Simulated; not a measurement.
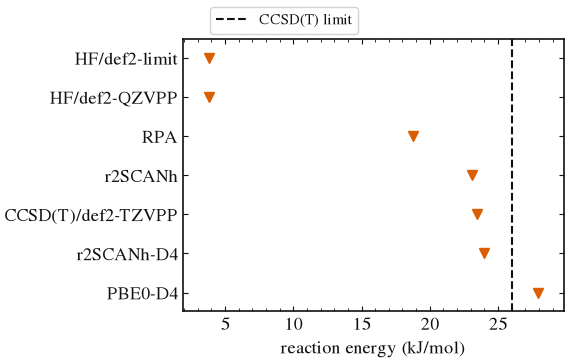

Electronic reaction energy of C₂H₉BSSi (BC(C)[SiH2]S) + CH₅BO₂ (BC(O)O) → C₂H₇BO₂ (BC(O)OC) + CH₇BSSi (BC[SiH2]S) (SMILES in brackets) at several levels (functionals in def2-TZVPP unless a basis is named), isolated molecules at PBE0-D4 triple-zeta geometries, minima by their frequencies, no zero-point or thermal terms. The line is frozen-core CCSD(T) at the basis limit (MP2 extrapolated from triple and quadruple zeta, plus CCSD(T) less MP2 in a smaller set). RPA holds a correlation term that converges slowly with the basis, so part of the distance to the limit is basis error. No dispersion term is added to r2SCANh. The distance of CCSD(T)/def2-TZVPP to the limit includes basis error.

Question: What range do the values span, the line included?

Answer: From 3.8 kJ/mol (HF/def2-limit) to 27.9 kJ/mol (PBE0-D4).

Question: Which level comes closest to the line (CCSD(T) limit), and which misses most?

Answer: Closest PBE0-D4 (27.9 kJ/mol), against 26.1 kJ/mol; farthest HF/def2-limit (3.8 kJ/mol).

Note: one conformer of each flexible molecule.
